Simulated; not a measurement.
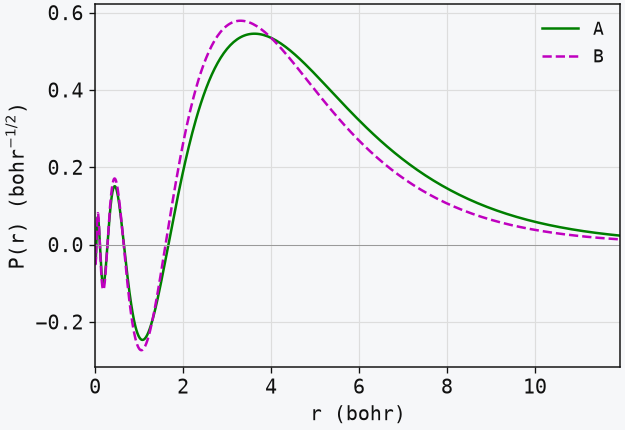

A free Eu atom was computed in two configurations: [Xe] 4f5 5d2 6s2; [Xe] 4f7 6s2. All numbers are computed, not measured: scalar-relativistic Kohn-Sham, PBE, spin-unpolarised, spherical densities, point nucleus (the in-house radial solver).

The plot shows P(r) = r R(r) of the 6s orbital in both runs (large components where relativistic).

Question: Assign A and B.

Answer: A is [Xe] 4f7 6s2 (⟨r⟩ = 4.27 bohr, eigenvalue −3.62 eV); B is [Xe] 4f5 5d2 6s2 (⟨r⟩ = 3.88 bohr, eigenvalue −4.33 eV). The orbital is smaller where the other electrons screen the nucleus less.

Time and hardware: two timed runs behind this needed 0.2 s of wall time each, on one thread (processor not recorded).
